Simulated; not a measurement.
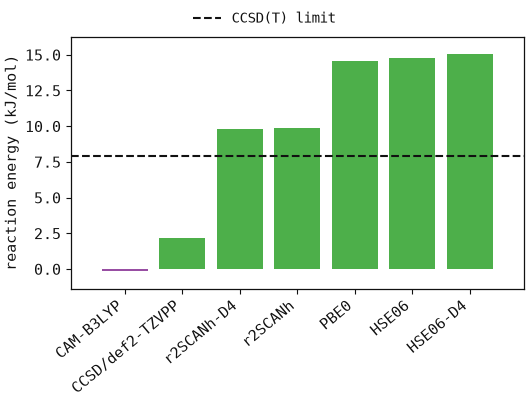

Electronic reaction energy of BGeNH₆S (NB[S][GeH3]) + CH₆OSi (C[SiH2]O) → CH₈GeOSi (C[SiH2][O][GeH3]) + BNH₄S (NBS) (SMILES in brackets) at several levels (functionals in def2-TZVPP unless a basis is named), isolated molecules at PBE0-D4 triple-zeta geometries, minima by their frequencies, no zero-point or thermal terms. The line is frozen-core CCSD(T) at the basis limit (MP2 extrapolated from triple and quadruple zeta, plus CCSD(T) less MP2 in a smaller set). No dispersion term is added to CAM-B3LYP, r2SCANh, PBE0 and HSE06. The distance of CCSD/def2-TZVPP to the limit includes basis error.

Q: Which level comes closest to the line (CCSD(T) limit), and which misses most?

A: Closest r2SCANh-D4 (9.8 kJ/mol), against 7.9 kJ/mol; farthest CAM-B3LYP (−0.2 kJ/mol).

Q: What range do the values span, the line included?

A: From −0.2 kJ/mol (CAM-B3LYP) to 15.0 kJ/mol (HSE06-D4).

Note: no scalar relativity up to krypton; outer-core shells are correlated without core-valence functions, which makes the correlated values less sure; one conformer of each flexible molecule.
